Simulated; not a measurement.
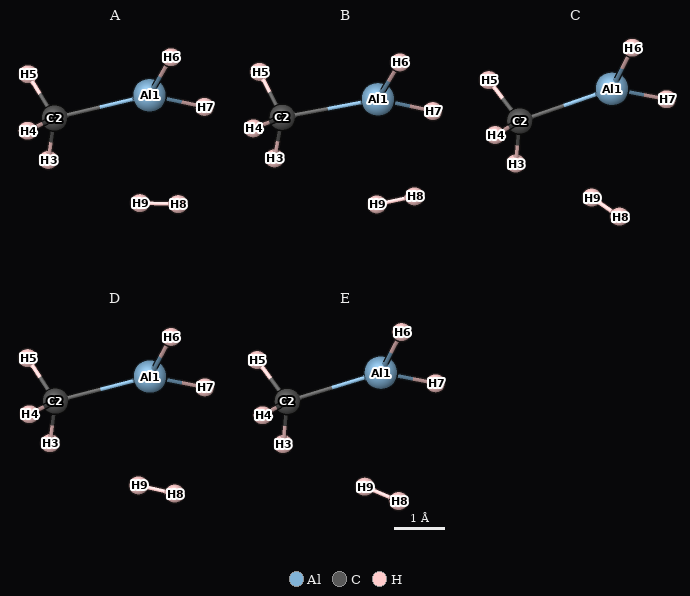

5 geometries from one relaxation of CH7Al, in shuffled order. Style: ball-and-stick. Shown at a tilt.

The run prepares an end point of a later path (reaction) calculation, from a guessed geometry.

All numbers below come from RKS PBE/cc-pVDZ. Set-up: no spin polarisation; force threshold 0.03 eV/Å; at most 50 steps.

### Put them in the order of the run, from the start to the converged end.

C, E, D, A, B. They are steps 0, 1, 4, 5, 8, at +3.97 kcal/mol, +1.78 kcal/mol, +0.95 kcal/mol, +0.51 kcal/mol relative to the last. After 7 accepted moves (8 points after the start) the energy has fallen by 3.97 kcal/mol. Largest force component: 1.5 eV/Å at the start, 0.017 eV/Å at the end. The line search rejected the trial step at point 2 of the run. The atom that moves furthest after the best rigid fit is H8 (0.65 Å). Largest moves by element: H 0.65 Å, Al 0.23 Å, C 0.18 Å. Some distances before and after: Al1–H8 2.757 → 2.278 Å, Al1–H9 2.337 → 2.263 Å, H8–H9 0.726 → 0.778 Å, Al1–C2 1.973 → 1.985 Å. The run took 15 s on 1 thread of Arm Neoverse V1, with other jobs on the host, peak memory 0.12 GiB.

Limits of the set-up: the start holds two separate molecules, 2.3 Å apart at their closest, whose relative position is a soft coordinate and is computed without a dispersion correction.
